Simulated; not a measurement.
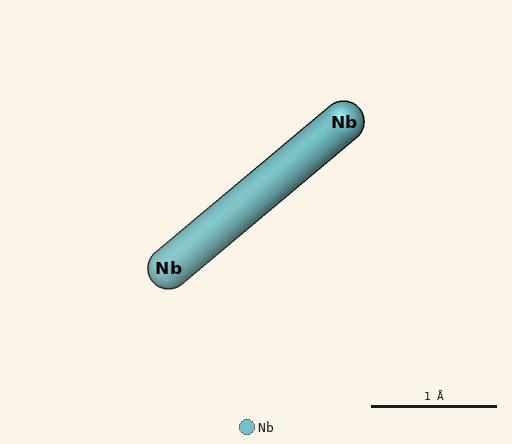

The structure as it stands in the input.

The calculation was set up as follows.

```yaml
crystal:
  periodic: [false, false, false]
  atoms:
    - {symbol: Nb, position_ang: [-0.871912, 0.308057, -0.442658]}
    - {symbol: Nb, position_ang: [0.871912, -0.308057, 0.442658]}
basis:
  gaussian: {orbitals: def2-SVP}
hamiltonian: {xc: {name: PBE}, dispersion: d4}
md: {timestep: 0.5 fs, n_steps: 50, ensemble: nve, temperature: 700, initial_velocities: maxwell_boltzmann, seed: 315}
```

Command:

```sh
dft run in.yaml --threads 2 --pin off --events-out ev --progress --plain --max-ram 32768MiB --backend cpu
```

Result (its end):

```
mean field -3096.96140567 eV, -113.8112324625 hartree, gradient 2.2e-5 eV, S^2 0.000000; 8 other end points of the search recorded, 0 dependent functions left out
the calculation of the forces begins
reference -3096.96143492 eV, -113.8112335373 hartree; 13, 13 occupied and 49, 49 virtual orbitals, 554 factors
md step    50: t =    25.00 fs  T =  1306.1 K  F+E_penalty+E_count = -3097.02234980 eV  E_kin = 0.056274 eV  conserved = -3096.96607580 eV  (272 SCF iters)
Total energy: -3097.02237905 eV, -113.8134731929 hartree
Atom 0 at    -0.885651     0.312911    -0.449633 Å, force    -0.159544     0.056369    -0.080998 eV/Å
Atom 1 at     0.885651    -0.312911     0.449633 Å, force     0.159544    -0.056369     0.080998 eV/Å
Dipole moment:     0.000000    -0.000000     0.000000 e Å
```

The run converged.

Run time: the run behind this (2 atoms in its input) took 48 s (wall time) on 2 threads of AMD EPYC 7R13. The host was shared, and the program was a development build.
